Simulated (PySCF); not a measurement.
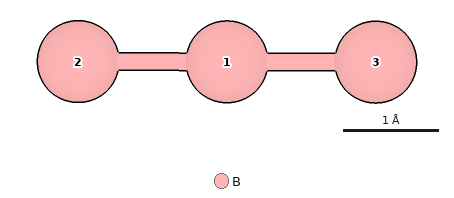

The structure (ball-and-stick view, seen on its broad side; atoms are numbered from 1 in the order of the input).

**Frequency calculation of B₃ (charge +1)**

The run: frequency calculation of B₃, charge +1, multiplicity 3. Method and program: UKS-based PBE0, B def2-TZVP; non-relativistic Hamiltonian; density fitting (PySCF 2.14.0).

Input file:
```python
from pyscf import gto, scf, dft
mol = gto.M(atom='''
B     -0.000000     0.000000     0.000000
B      0.000000     0.000000     1.577798
B     -0.000000     0.000000    -1.577798''',
    basis={'B': 'def2-TZVP'},
    charge=1, spin=2)
mf = dft.UKS(mol, xc='PBE0')
mf.grids.atom_grid = (75, 302)
aux = {'B': 'def2-universal-JKFIT'}
mf = mf.density_fit(auxbasis=aux)
mf.conv_tol = 1e-09
mf.diis_space = 10
mf.max_cycle = 60
mf.verbose = 4
mf.kernel()
```

The script is an equivalent of the set-up of the self-consistent field. The run itself was carried out by a driver, which started from the orbitals of the step before it where there was one and computed the further properties.

Run on 4 threads of Arm Neoverse V1, 24 GiB of memory available, shared host.

Command:
```bash
OMP_NUM_THREADS=4 python axn.py task.json out
```

Output:
```
init E= -73.7996080902744
  alpha nocc = 8  HOMO = -0.517084012674635  LUMO = -0.326279392338696
  beta  nocc = 6  HOMO = -0.505151120089241  LUMO = -0.385392791552517
  HOMO = -0.505151120089  LUMO = -0.385392791553  gap/eV = 3.25879
cycle= 1 E= -73.7996080902306  delta_E= 4.38e-11  |g|= 8.63e-06  |ddm|= 1.55e-05
  alpha nocc = 8  HOMO = -0.517084891480694  LUMO = -0.326279546809441
  beta  nocc = 6  HOMO = -0.505152109971016  LUMO = -0.385393682763382
  HOMO = -0.505152109971  LUMO = -0.385393682763  gap/eV = 3.25879
Extra cycle  E= -73.799608090111  delta_E= 1.2e-10  |g|= 1.38e-05  |ddm|= 2.45e-05
converged SCF energy = -73.799608090111  <S^2> = 3.0067033  2S+1 = 3.6092677
```

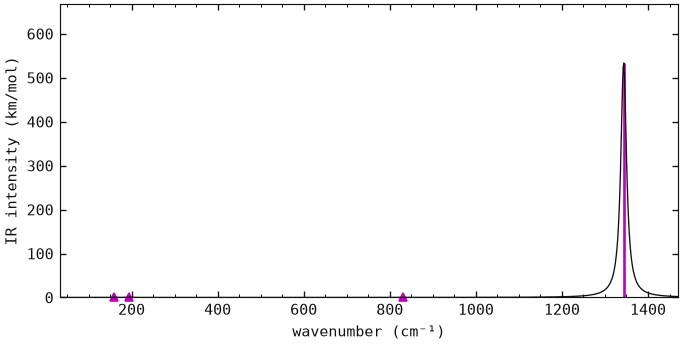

Harmonic infrared spectrum, unscaled: sticks (degenerate modes added up, dark ones marked on the axis) with a Lorentzian envelope of 16 cm⁻¹ full width, scaled to the tallest stick. 4 modes from 159 to 1343 cm⁻¹, none imaginary. The strongest line is at 1343 cm⁻¹ (534 km/mol). All modes, in cm⁻¹ (km/mol): 159 (0.4), 194 (0.6), 832 (0.0), 1343 (534). The two bends of a linear molecule should be equal; they aren't, because the electronic state found breaks the axial symmetry.

Summary:

| quantity | value |
| --- | --- |
| outcome | converged |
| total energy | −73.799608 hartree |
| ⟨S²⟩ | 3.007 |
| zero-point energy | 0.005761 hartree |
| wavenumbers, lowest and highest | 159 and 1343 cm⁻¹ |
| wall time | 12 s (CPU time 32 s) |
| peak memory | 0.9 GiB |

Remarks:

Checks after the run noted: the SCF density has lower symmetry than the nuclear frame; spin contamination. ⟨S²⟩ is 3.01 against 2.00 for a pure state: the solution is spin-contaminated.
